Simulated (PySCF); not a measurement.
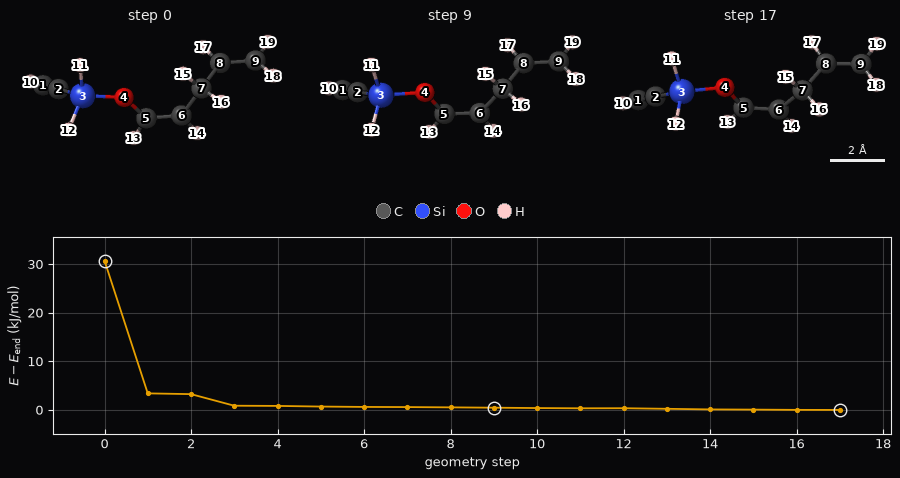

Frames of a relaxation of C7H10OSi, marked on the history of the run. Style: ball-and-stick. Shown from a free direction.

The start comes from GFN2-xTB. Its atoms were then displaced at random by about 0.01 Å.

Level of theory: PBE0-D3(BJ)/def2-SVP geometry optimisation, gas phase (PySCF 2.14.0, density-fitted response routines). 

> Describe the path.

The largest move after the best rigid fit is that of H10, 0.88 Å. Largest moves by element: H 0.88 Å, C 0.60 Å, O 0.40 Å, Si 0.16 Å. Some distances before and after: Si3–O4 1.578 → 1.671 Å, Si3–H11 1.439 → 1.483 Å, C2–Si3 1.861 → 1.834 Å, C5–H13 1.077 → 1.097 Å. Among the angles between lasting bonds that change: Si3–O4–C5 135.2° → 126.6°, O4–Si3–H11 100.4° → 106.0°, H11–Si3–H12 115.9° → 111.3°. Over 17 geometry steps the energy falls by 30.7 kJ/mol. From step 0 to 9: H11 moves most (0.33 Å), energy −30.3 kJ/mol. From step 9 to 17: H10 moves most (0.62 Å), energy −0.46 kJ/mol.

| step | E − E(0), kJ/mol |
| --- | --- |
| 0 | 0.00 |
| 1 | -27.32 |
| 2 | -27.47 |
| 3 | -29.86 |
| 4 | -29.90 |
| 5 | -30.03 |
| 6 | -30.11 |
| 7 | -30.14 |
| 8 | -30.19 |
| 9 | -30.26 |
| 10 | -30.34 |
| 11 | -30.39 |
| 12 | -30.37 |
| 13 | -30.49 |
| 14 | -30.62 |
| 15 | -30.66 |
| 16 | -30.71 |
| 17 | -30.73 |

The PBE0-D3(BJ)/def2-SVP geometry optimisation behind this (19 atoms in its input) took 8 min of wall time on one thread of Arm Neoverse N1, with a peak memory of 0.76 GiB. The host was shared with other jobs.
